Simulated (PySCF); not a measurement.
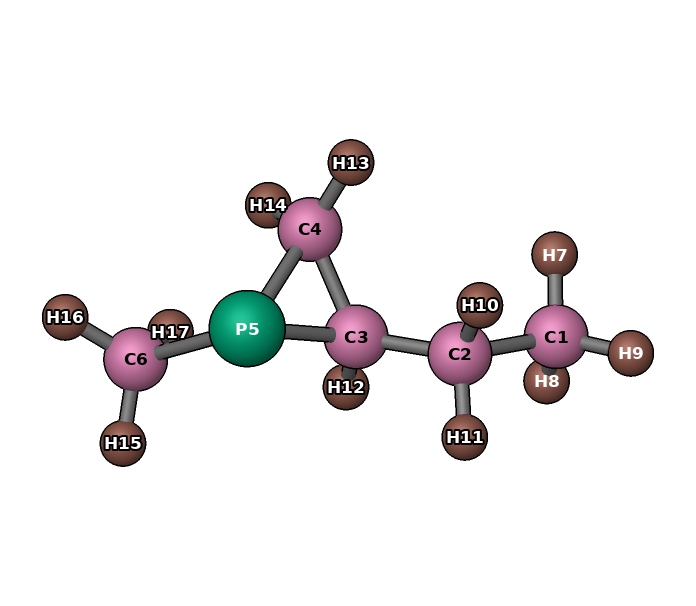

Every bond is drawn as one stick. Geometry: a distorted geometry made from a computed GFN2-xTB structure, not a minimum. Level of theory: PBE0/pcSseg-1 (PySCF 2.14.0).

List the Mayer bond orders of C1–C2, C2–C3, C3–C4, C3–P5, C4–P5, P5–C6 (bonds between heavy atoms, one of each equivalent set).

```tsv
bond	Mayer order	length (Å)
C1–C2	1.04	1.574
C2–C3	1.03	1.476
C3–C4	0.93	1.501
C3–P5	0.92	1.778
C4–P5	0.94	1.858
P5–C6	0.94	1.926
```

Cost: the PBE0/pcSseg-1 NMR shielding run behind this (17 atoms in its input) took 20 s (wall time) on one thread of Arm Neoverse V2, with a peak memory of 0.74 GiB. The host was shared with other jobs.
